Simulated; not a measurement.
# SrSc2: one candidate structure

Aim: relax SrSc2 from this start, CaC2 type (I4/mmm, No. 139), and see where it ends.

Program: an electronic-structure code. Level of theory: DFT PBE, scalar-relativistic, plane waves, PAW. These are calculated values, not measurements.

### 1 Starting point

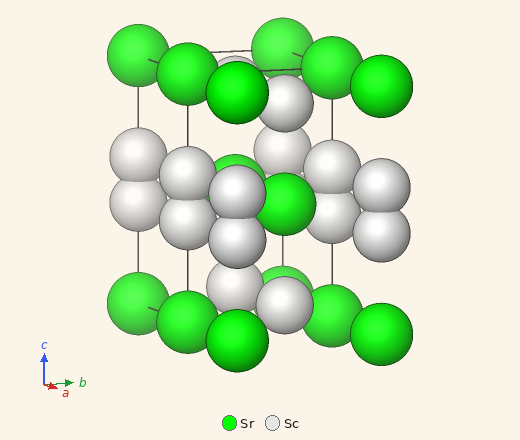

The starting structure, seen slightly off an axis (strontium green, scandium white). 2×1×1 cells are drawn. Atoms on the faces are drawn again on the opposite ones. The cell drawn here is the conventional one.

Structure file:

```
Sr Sc
1.0
    -2.25262    2.25262    3.69453
     2.25262   -2.25262    3.69453
     2.25262    2.25262   -3.69453
Sr Sc
1 2
Direct
  0.00000 0.00000 0.00000
  0.59300 0.59300 0.00000
  0.40700 0.40700 0.00000
```

### 2 Probe: one point at the start

input.yaml reads:

```yaml
crystal:
  lattice:
    - [-2.2526186816, 2.2526186816, 3.6945262696]
    - [2.2526186816, -2.2526186816, 3.6945262696]
    - [2.2526186816, 2.2526186816, -3.6945262696]
  atoms:
    - { symbol: Sr, position: [0.0, 0.0, 0.0] }
    - { symbol: Sc, position: [0.593, 0.593, 0.0] }
    - { symbol: Sc, position: [0.407, 0.407, 0.0] }
basis:
  ecutwfc: 420
kpoints:
  mp_grid: { grid: [6, 6, 6] }
hamiltonian:
  xc: pbe
scf:
  occupations: { method: gaussian, width: 0.1 }
  lower_state_search: "off"
output:
  forces: true
  stress: true
  eigenvalues: true
```

Run with:

```bash
$ dft run input.yaml --threads 1 --pin off --max-ram 2560MiB --backend cpu --events-out ev --progress --plain --runs-dir out
```

Standard output (excerpt; [...] marks lines left out):

```text
[...]
SCF converged after 15 iterations
Free energy (F): -7792.250298 eV
[...]
E sigma→0 (E₀):  -7792.239593 eV
Entropy (-TS):   -0.021410 eV (-7.137 meV/atom)
Fermi energy:    9.428858 eV
[...]
--- Forces (eV/Å), atoms counted from 1 ---
  atom   1  Sr    -0.00000000     0.00000000    -0.00000000
  atom   2  Sc     0.00000000     0.00000000    95.71405391
  atom   3  Sc    -0.00000000     0.00000000   -95.71405391
[...]
--- Stress (GPa, compression-positive) ---
        3.503819       0.000000       0.000000
        0.000000       3.503819       0.000000
       -0.000000      -0.000000     284.463695
  P = ⅓ Tr σ = 97.1571 GPa (971.571 kbar)
--- Band table (eV; the first three rows and the last of 30) ---
  k-point 0: bands = ["-44.9536", "-34.1443", "-25.9981", "-22.5574", "-19.7870", "-19.7870", "-13.8479", "-13.8479", "-8.3013", "-8.0116", "-8.0116", "-5.9132", "5.3678", "8.5739", "8.8809", "8.9192", "9.6357", "9.6357", "11.4398", "11.4398"]
[...]
```

Run time: 16 s. Hardware: 1 thread of Arm Neoverse V1, shared host; peak memory 0.36 GiB.

From the probe: pressure 97.2 GPa, largest force 95.71 eV/Å, gap on this mesh none (metal). Stress or forces are large, so a loose relaxation on a coarse mesh comes first.

[end of part 1 of 3]
